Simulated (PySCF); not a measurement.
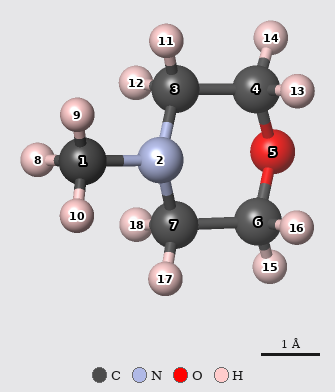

Starting structure of C₅H₁₁NO. Style: ball-and-stick. Shown at a tilt.

The start comes from GFN2-xTB. Its atoms were then displaced at random by about 0.01 Å.

Method: PySCF, PBE0-D3(BJ)/def2-SVP geometry optimisation, gas phase.

```xyz
18

C     2.1450   -0.1794   -0.0590
N     0.7203   -0.0482    0.2830
C    -0.0606   -1.1927   -0.1796
C    -1.4535   -1.0414    0.2977
O    -2.0709    0.1367   -0.1952
C    -1.3256    1.2659    0.2331
C     0.1386    1.1711   -0.2376
H     2.3064   -0.1912   -1.1563
H     2.5295   -1.0527    0.4063
H     2.6551    0.7048    0.3469
H     0.3845   -2.1005    0.2639
H    -0.0203   -1.2735   -1.2664
H    -1.5336   -1.0330    1.3921
H    -2.1190   -1.8603   -0.0671
H    -1.8204    2.1263   -0.1880
H    -1.3363    1.3400    1.3415
H     0.6913    2.0428    0.1361
H     0.1418    1.1975   -1.3369
```

Predict the outcome.

The energy falls by 0.161 eV in 7 geometry steps. H12 moves most after the best rigid fit: 0.056 Å. By element the largest moves are H 0.056 Å, C 0.038 Å, N 0.019 Å, O 0.017 Å. Among the contacts that change: C1–H9 1.062 → 1.101 Å, C3–C4 1.480 → 1.518 Å, C1–N2 1.471 → 1.437 Å, C3–H12 1.091 → 1.116 Å. Among the angles between lasting bonds that change: H8–C1–H9 111.8° → 107.7°, C3–C4–H13 113.0° → 109.0°, O5–C4–H14 103.7° → 107.2°.

History of the run:

| step | E − E(0), eV |
| --- | --- |
| 0 | 0.0000 |
| 1 | -0.0291 |
| 2 | -0.1358 |
| 3 | -0.1522 |
| 4 | -0.1587 |
| 5 | -0.1602 |
| 6 | -0.1608 |
| 7 | -0.1608 |

Final geometry:

```xyz
18

C     2.1173   -0.1559   -0.0704
N     0.7240   -0.0441    0.2649
C    -0.0480   -1.1944   -0.1500
C    -1.4913   -1.0418    0.2942
O    -2.0555    0.1441   -0.1979
C    -1.3241    1.2635    0.2250
C     0.1244    1.1792   -0.2206
H     2.3033   -0.1947   -1.1683
H     2.5404   -1.0708    0.3732
H     2.6744    0.7036    0.3340
H     0.3823   -2.1042    0.3005
H    -0.0231   -1.3288   -1.2574
H    -1.5306   -1.0550    1.4029
H    -2.1020   -1.8747   -0.0845
H    -1.8097    2.1515   -0.2059
H    -1.3573    1.3489    1.3306
H     0.6834    2.0423    0.1776
H     0.1646    1.2433   -1.3338
```

The end point in the same view:

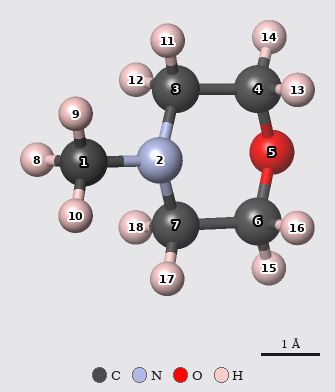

Run time: the PBE0-D3(BJ)/def2-SVP geometry optimisation behind this (18 atoms in its input) took 72 s (wall time) on one thread of Intel Xeon at 2.6 GHz, with a peak memory of 0.65 GiB. The host was shared with other jobs.
